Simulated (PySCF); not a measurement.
# NMR shielding calculation, with input and output: C3H8O2Si

The run: NMR shielding calculation of C3H8O2Si. Method and program: GIAO BP86/3-21G NMR shielding, non-relativistic, gas phase (PySCF 2.14.0).

Some settings of this run were made unusual or wrong on purpose. The geometry comes from this level: GFN2-xTB, altered. Figures and captions count atoms from 1; the log counts them from 0 in places.

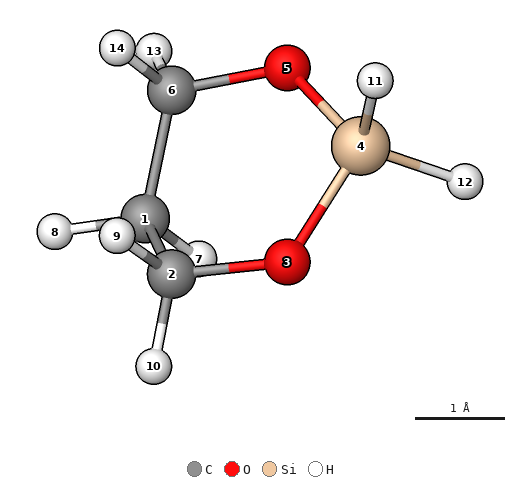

*The structure (ball-and-stick view, seen at a tilt; atoms are numbered from 1 in the order of the input).*

Bond lengths as drawn: C–C 1.48 Å, C–H 1.06 to 1.07 Å, C–O 1.36 Å, H–Si 1.41 to 1.42 Å and O–Si 1.58 Å.

## Input file
```
{"job": {"kind": "nmr", "xc": "BP86", "basis": "3-21G", "pop": true, "scf": {"max_cycle": 86}}, "charge": 0, "multiplicity": 1}
C      1.142211     0.065953    -0.300619
C      0.339939     1.283844    -0.050897
O     -0.964326     1.124966    -0.399710
Si    -1.734020    -0.242100    -0.185804
O     -0.675143    -1.368106     0.156334
C      0.613714    -1.077468     0.475109
H      1.087771    -0.170395    -1.331347
H      2.149830     0.241596    -0.033621
H      0.397735     1.546220     0.980069
H      0.715347     2.096094    -0.624617
H     -2.612166    -0.098802     0.916372
H     -2.322261    -0.585769    -1.418182
H      1.183578    -1.952817     0.278838
H      0.677137    -0.863672     1.516575
```

The first line tells a small driver script what to run in PySCF; the rest is the geometry in Å.

Machine: 1 CPU thread, shared host.

Launch command:
```bash
OMP_NUM_THREADS=1 python <driver script> task.json out
```

## Log
```
final grid: 110944 points
cycle   1  E = -555.8869409129  dE =  1.022e+00  |g| = 9.818e-01  |ddm| = 3.617e+00
cycle   2  E = -555.4721399952  dE =  4.148e-01  |g| = 1.767e+00  |ddm| = 3.470e+00
cycle   3  E = -556.0607679357  dE = -5.886e-01  |g| = 1.277e-01  |ddm| = 2.576e+00
cycle   4  E = -556.0638946959  dE = -3.127e-03  |g| = 6.421e-02  |ddm| = 2.601e-01
cycle   5  E = -556.0648731801  dE = -9.785e-04  |g| = 1.013e-02  |ddm| = 9.091e-02
cycle   6  E = -556.0649044122  dE = -3.123e-05  |g| = 1.827e-03  |ddm| = 1.847e-02
cycle   7  E = -556.0649054482  dE = -1.036e-06  |g| = 3.394e-04  |ddm| = 2.916e-03
cycle   8  E = -556.0649054363  dE =  1.188e-08  |g| = 1.427e-04  |ddm| = 5.306e-04
cycle   9  E = -556.0649054409  dE = -4.594e-09  |g| = 2.304e-05  |ddm| = 1.634e-04
cycle  10  E = -556.0649054409  dE = -4.854e-11  |g| = 1.966e-05  |ddm| = 4.413e-05
converged SCF energy = -556.0649054409

GIAO shielding tensors (ppm)
atom      isotropic    diamagn.    paramagn.     s11        s22        s33       span
  0 C      179.963     245.217     -65.254    170.905    179.625    189.359     18.454
  1 C      153.364     238.242     -84.878    135.298    143.565    181.229     45.931
  2 O      340.966     398.659     -57.693    254.589    340.884    427.425    172.837
  3 Si     462.468     874.568    -412.099    433.412    462.540    491.452     58.040
  4 O      340.986     398.683     -57.696    254.443    340.885    427.631    173.188
  5 C      153.406     238.233     -84.828    135.349    143.622    181.246     45.897
  6 H       31.770      30.517       1.253     28.427     29.558     37.325      8.898
  7 H       32.761      32.172       0.589     28.749     29.932     39.601     10.853
  8 H       29.397      29.125       0.272     24.341     28.625     35.225     10.884
  9 H       28.953      29.930      -0.977     23.322     28.333     35.204     11.882
 10 H       27.769      30.047      -2.278     22.849     24.610     35.847     12.998
 11 H       28.016      30.546      -2.531     23.971     24.176     35.901     11.930
 12 H       28.957      29.939      -0.982     23.321     28.340     35.211     11.890
 13 H       29.404      29.139       0.265     24.347     28.637     35.229     10.882
```

## What the run reported

```csv
quantity,value
outcome,converged
total energy,−556.064905 hartree
HOMO,−5.88 eV
LUMO,1.23 eV
dipole moment,1.94 D
"isotropic shielding, C",153.4 to 180.0 ppm
"isotropic shielding, O",341.0 ppm
"isotropic shielding, Si",462.5 ppm
"isotropic shielding, H",27.8 to 32.8 ppm
wall time,5.7 s
peak memory,0.47 GiB
```

## Diagnosis

Some settings of this run were drawn to be unusual or wrong. It converged; results that depend on the unusual settings are not reference values.

Hardware used: one thread of AMD EPYC 9R14. The machine was shared with other jobs.
